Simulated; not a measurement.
**SiNH₆Cl: geometry relaxation (part 1 of 2)**

SiNH₆Cl, computed with RKS B3LYP/cc-pVDZ.

The input holds or restrains some coordinates. It belongs to a series of runs on one base structure; here: pulled along the bonds that form and break, towards end B. Figures and captions count atoms from 1; the log counts them from 0 in places.

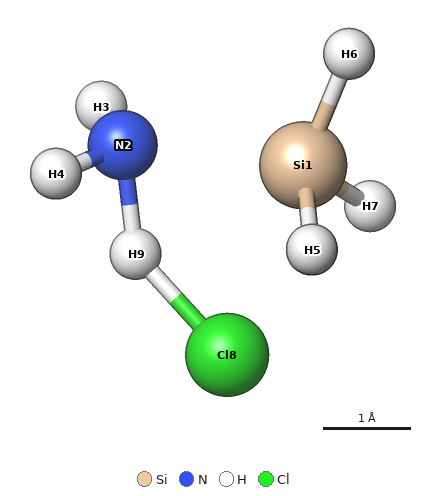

Figure 1. The starting structure (ball-and-stick view, seen at a tilt; atoms are numbered from 1 in the order of the input).

Summary:

- outcome: converged under the restraints of the input
- total energy: −21990.2416 eV
- mean-field energy: −21990.2416 eV
- largest force (length of the vector) at the end, held atoms and coordinates included: 0.689 eV/Å
- hardware: 1 thread of Arm Neoverse V1, 24 GiB of memory available, shared host
- wall time: 52 s
- peak memory: 0.16 GiB

The input:
```yaml
crystal:
  periodic: [false, false, false]
  atoms:
    - { symbol: Si, position_ang: [0.0, 0.0, 0.0] }
    - { symbol: "N", position_ang: [0.0, 0.0, 2.17] }
    - { symbol: H, position_ang: [-0.877, -0.2713, 2.7] }
    - { symbol: H, position_ang: [0.877, 0.2713, 2.7] }
    - { symbol: H, position_ang: [1.3768, 0.0, -0.4862] }
    - { symbol: H, position_ang: [-0.6877, 1.1914, -0.4862] }
    - { symbol: H, position_ang: [-0.6877, -1.1914, -0.4862] }
    - { symbol: Cl, position_ang: [1.2683, -1.9259, 0.7662] }
    - { symbol: H, position_ang: [0.6875, -1.044, 1.9357] }
basis:
  gaussian: { orbitals: cc-pVDZ }
hamiltonian:
  xc: b3lyp
relax:
  f_tol: 0.15
  max_steps: 25
  restrain:
    - { distance: [0, 7], at: 2.13, k: 30.0 }
    - { distance: [8, 1], at: 1.06, k: 30.0 }
    - { distance: [0, 1], at: 3.02, k: 30.0 }
    - { distance: [8, 7], at: 2.57, k: 30.0 }
output:
  orbitals: {}
```

Launched with:
```bash
dft run input.yaml --threads 1 --pin off --max-ram 2048MiB --backend cpu --events-out ev --progress --plain --runs-dir out
```

What the program printed:
```
The last accepted step is kept in [file] (removed where the run ends without a failure and the disk answers)
Engine: dft, aarch64-unknown-linux-gnu
Functional definition: B3LYP
  parameter a0 = 0.2
  parameter ax = 0.72
  parameter ac = 0.81
  exchange = (1 - a0 - ax)*slater_x + ax*b88_x + a0*exact_x
  correlation = (1 - ac)*vwn_rpa_c + ac*lyp_c
896 factors; integrals over basis functions are off by at most 3.8e-4 eV
mean field evaluation 1: about -21983.4180 eV, gradient 4.5e1 eV
mean field evaluation 2: about -21976.6539 eV, gradient 6.9e1 eV
mean field evaluation 4: about -21987.5162 eV, gradient 2.4e0 eV
mean field evaluation 8: about -21987.5450 eV, gradient 9.5e-2 eV
mean field evaluation 16: about -21987.5450 eV, gradient 3.8e-5 eV
mean field -21987.54501200 eV, -808.0273754975 hartree, gradient 3.8e-5 eV, S^2 0.000000; 0 other end points of the search recorded, 0 dependent functions left out
the calculation of the forces begins
reference -21987.54525422 eV, -808.0273843992 hartree; 22, 22 occupied and 58, 58 virtual orbitals, 896 factors
relax step   1: F+E_penalty+E_count = -21987.54501200 eV  Δ(F+E_penalty+E_count) = +0.000e0 eV  max|allowed force component| = 2.862e0 eV/Å  E_restraint = 27.68983702 eV  max|allowed force component, restraints' pulls added| = 2.420e1 eV/Å  Δτ_max = 0.0000 Å  (25 SCF iters, accepted)
  distance Si 0 - Cl 7 = 2.4300 Å
  distance H 8 - N 1 = 1.2718 Å
  distance Si 0 - N 1 = 2.1700 Å
  distance H 8 - Cl 7 = 1.5757 Å
these checks for a lower state are left out or cut short: starts, cluster_reference, orbital_swaps, neighbouring_geometries, increment
896 factors; integrals over basis functions are off by at most 3.0e-4 eV
mean field -21987.48081966 eV, -808.0250164726 hartree, gradient 9.9e-6 eV, S^2 0.000000; 0 other end points of the search recorded, 0 dependent functions left out
[... from here on the field's lines of each further geometry are left out, up to the last ...]
relax step   2: F+E_penalty+E_count = -21987.48081966 eV  Δ(F+E_penalty+E_count) = +6.419e-2 eV  max|allowed force component| = 3.749e0 eV/Å  E_restraint = 12.04866519 eV  max|allowed force component, restraints' pulls added| = 1.592e1 eV/Å  Δτ_max = 0.1950 Å  (32 SCF iters, accepted)
relax step   3: F+E_penalty+E_count = -21987.16878266 eV  Δ(F+E_penalty+E_count) = +3.120e-1 eV  max|allowed force component| = 3.492e0 eV/Å  E_restraint = 3.46660010 eV  max|allowed force component, restraints' pulls added| = 7.632e0 eV/Å  Δτ_max = 0.1914 Å  (28 SCF iters, accepted)
relax step   4: F+E_penalty+E_count = -21987.62742788 eV  Δ(F+E_penalty+E_count) = -4.586e-1 eV  max|allowed force component| = 2.587e0 eV/Å  E_restraint = 0.20901771 eV  max|allowed force component, restraints' pulls added| = 2.329e0 eV/Å  Δτ_max = 0.1942 Å  (28 SCF iters, accepted)
relax step   5: F+E_penalty+E_count = -21988.39345817 eV  Δ(F+E_penalty+E_count) = -7.660e-1 eV  max|allowed force component| = 2.409e0 eV/Å  E_restraint = 0.11030968 eV  max|allowed force component, restraints' pulls added| = 2.110e0 eV/Å  Δτ_max = 0.2000 Å  (27 SCF iters, accepted)
relax step   6: F+E_penalty+E_count = -21989.09044956 eV  Δ(F+E_penalty+E_count) = -6.970e-1 eV  max|allowed force component| = 1.831e0 eV/Å  E_restraint = 0.01427836 eV  max|allowed force component, restraints' pulls added| = 1.330e0 eV/Å  Δτ_max = 0.1950 Å  (26 SCF iters, accepted)
relax step   7: F+E_penalty+E_count = -21989.59309349 eV  Δ(F+E_penalty+E_count) = -5.026e-1 eV  max|allowed force component| = 9.577e-1 eV/Å  E_restraint = 0.01081915 eV  max|allowed force component, restraints' pulls added| = 4.734e-1 eV/Å  Δτ_max = 0.1960 Å  (27 SCF iters, accepted)
relax step   8: F+E_penalty+E_count = -21989.84159709 eV  Δ(F+E_penalty+E_count) = -2.485e-1 eV  max|allowed force component| = 7.489e-1 eV/Å  E_restraint = 0.00808058 eV  max|allowed force component, restraints' pulls added| = 3.451e-1 eV/Å  Δτ_max = 0.1949 Å  (26 SCF iters, accepted)
relax step   9: F+E_penalty+E_count = -21989.91594877 eV  Δ(F+E_penalty+E_count) = -7.435e-2 eV  max|allowed force component| = 7.519e-1 eV/Å  E_restraint = 0.01005729 eV  max|allowed force component, restraints' pulls added| = 2.282e-1 eV/Å  Δτ_max = 0.1999 Å  (25 SCF iters, accepted)
relax step  10: F+E_penalty+E_count = -21989.98527113 eV  Δ(F+E_penalty+E_count) = -6.932e-2 eV  max|allowed force component| = 7.973e-1 eV/Å  E_restraint = 0.01316079 eV  max|allowed force component, restraints' pulls added| = 1.983e-1 eV/Å  Δτ_max = 0.1997 Å  (25 SCF iters, accepted)
relax step  11: F+E_penalty+E_count = -21990.05593750 eV  Δ(F+E_penalty+E_count) = -7.067e-2 eV  max|allowed force component| = 9.072e-1 eV/Å  E_restraint = 0.02224471 eV  max|allowed force component, restraints' pulls added| = 5.502e-1 eV/Å  Δτ_max = 0.1980 Å  (26 SCF iters, accepted)
relax step  12: F+E_penalty+E_count = -21990.14438355 eV  Δ(F+E_penalty+E_count) = -8.845e-2 eV  max|allowed force component| = 5.772e-1 eV/Å  E_restraint = 0.00968597 eV  max|allowed force component, restraints' pulls added| = 2.637e-1 eV/Å  Δτ_max = 0.1999 Å  (25 SCF iters, accepted)
relax step  13: F+E_penalty+E_count = -21990.20693833 eV  Δ(F+E_penalty+E_count) = -6.255e-2 eV  max|allowed force component| = 5.468e-1 eV/Å  E_restraint = 0.00675085 eV  max|allowed force component, restraints' pulls added| = 1.240e-1 eV/Å  Δτ_max = 0.1980 Å  (25 SCF iters, accepted)
relax step  14: F+E_penalty+E_count = -21990.21654872 eV  Δ(F+E_penalty+E_count) = -9.610e-3 eV  max|allowed force component| = 6.829e-1 eV/Å  E_restraint = 0.00537633 eV  max|allowed force component, restraints' pulls added| = 6.945e-1 eV/Å  Δτ_max = 0.1946 Å  (25 SCF iters, accepted)
the calculation of the forces begins
reference -21990.24155246 eV, -808.1264715317 hartree; 22, 22 occupied and 58, 58 virtual orbitals, 896 factors
relax step  15: F+E_penalty+E_count = -21990.24128959 eV  Δ(F+E_penalty+E_count) = -2.474e-2 eV  max|allowed force component| = 5.290e-1 eV/Å  E_restraint = 0.00655080 eV  max|allowed force component, restraints' pulls added| = 4.600e-2 eV/Å  Δτ_max = 0.1072 Å  (24 SCF iters, accepted)
  distance Si 0 - Cl 7 = 2.1276 Å
  distance H 8 - N 1 = 1.0400 Å
  distance Si 0 - N 1 = 3.0224 Å
  distance H 8 - Cl 7 = 2.5751 Å
896 factors; integrals over basis functions are off by at most 4.3e-4 eV
mean field evaluation 128: about -21990.2413 eV, gradient 1.7e-5 eV
```

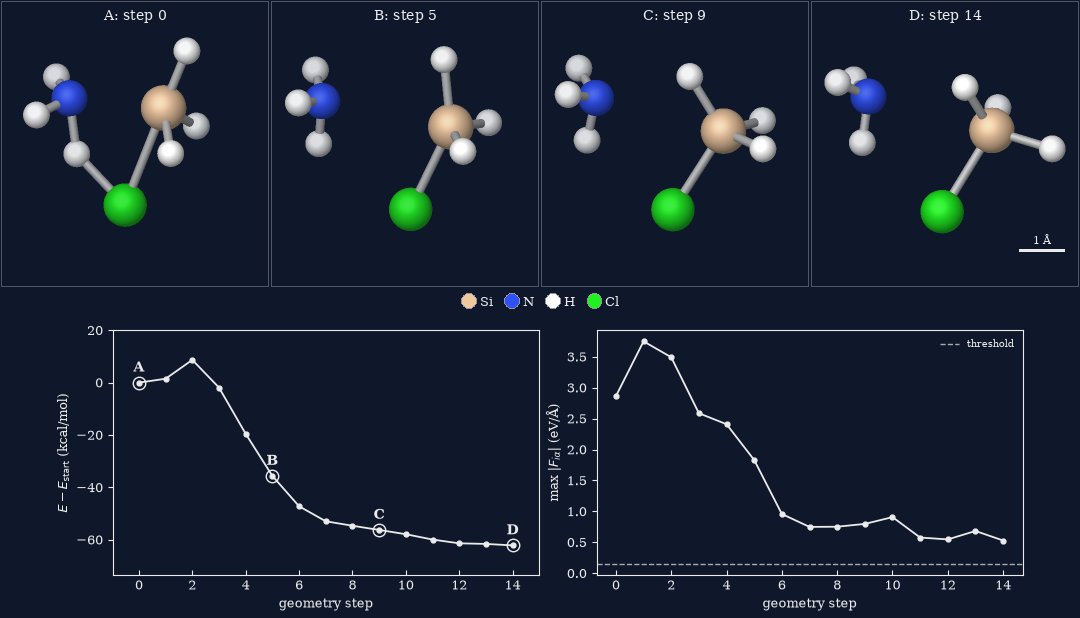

Figure 2. Frames of the restrained relaxation (ball-and-stick view, seen at a tilt) above the curves, on which the letters mark them (the first geometry is step 0 here and step 1 in the log).

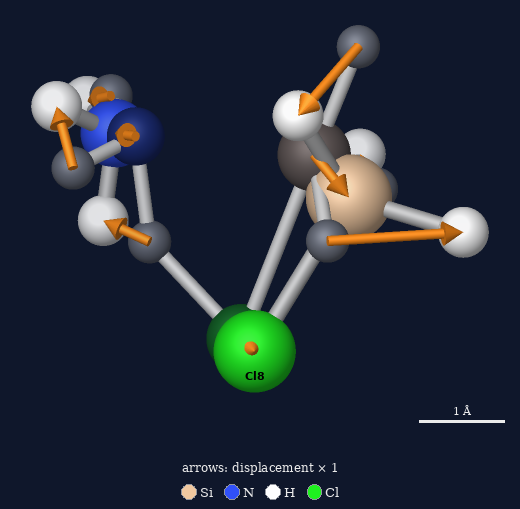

Figure 3. Start (faint) and end (solid) with the displacements as orange arrows, at true length (ball-and-stick view, seen at a tilt). The two geometries are laid on each other by the best rigid fit. The atom that moves furthest after the best rigid fit is H5 (1.65 Å). Largest moves by element: H 1.65 Å, Cl 0.85 Å, Si 0.67 Å, N 0.42 Å. Distances before and after: Cl8–H9 1.576 → 2.575 Å, Si1–Cl8 2.430 → 2.128 Å, N2–H9 1.272 → 1.040 Å, N2–H3 1.060 → 1.023 Å. Bonds break: Cl8–H9 (1.58 → 2.58 Å). Among the angles that change: H6–Si1–Cl8 176.6° → 110.1°, H7–Si1–Cl8 72.8° → 109.8°, H5–Si1–Cl8 67.2° → 103.7°. Over 14 geometry steps the energy falls by 62.2 kcal/mol. Largest force component: 2.9 eV/Å at the start, 0.53 eV/Å at the end. (Atoms are counted from 1 in the order of the input.)

```
mean field -21990.24128959 eV, -808.1264618716 hartree, gradient 8.4e-5 eV, S^2 0.000000; 1 other end points of the search recorded, 0 dependent functions left out
the calculation of the forces begins
reference -21990.24155246 eV, -808.1264715317 hartree; 22, 22 occupied and 58, 58 virtual orbitals, 896 factors
Total energy: -21990.24155246 eV, -808.1264715317 hartree
Atom 0 at     0.443230    -0.270146    -0.470141 Å, force     0.072964    -0.059867    -0.000167 eV/Å
Atom 1 at    -0.263962    -0.182078     2.467000 Å, force     0.374768    -0.517427     0.061246 eV/Å
Atom 2 at    -1.113816    -0.451127     2.969246 Å, force    -0.037303    -0.012825     0.003135 eV/Å
Atom 3 at     0.176208     0.536261     3.047793 Å, force     0.020595     0.030865     0.025139 eV/Å
Atom 4 at     0.834118    -0.327099    -1.913071 Å, force     0.001478    -0.004393    -0.007147 eV/Å
Atom 5 at     0.653826     1.110401     0.033202 Å, force     0.002397     0.002111    -0.003034 eV/Å
Atom 6 at    -0.945159    -0.774981    -0.323463 Å, force    -0.004675     0.003336     0.003143 eV/Å
Atom 7 at     1.801741    -1.607669     0.474352 Å, force     0.007039     0.029186    -0.142897 eV/Å
Atom 8 at     0.371013    -1.003462     2.528381 Å, force    -0.437263     0.529014     0.060582 eV/Å
Dipole moment:    -0.269397     0.177967     0.342636 e Å
```

Trajectory as extended XYZ (Å, eV, eV/Å), 12 of the 15 frames kept, from step=1 to step=15:
```
9
Properties=species:S:1:pos:R:3:forces:R:3 step=1 energy=-21987.54501
Si    0.0000    0.0000    0.0000    0.5013  -0.2599   1.0408
N     0.0000    0.0000    2.1700    1.1470  -1.4870  -1.1136
H    -0.8770   -0.2713    2.7000    1.5106   0.7945  -0.3441
H     0.8770    0.2713    2.7000   -1.8388   0.8406  -0.1832
H     1.3768    0.0000   -0.4862    0.2152   1.2342  -0.4643
H    -0.6877    1.1914   -0.4862   -0.6224   0.9265   0.4133
H    -0.6877   -1.1914   -0.4862   -1.0242   0.1331  -0.1939
Cl    1.2683   -1.9259    0.7662    1.8205  -2.8623   0.7804
H     0.6875   -1.0440    1.9357   -1.7092   0.6803   0.0647
```
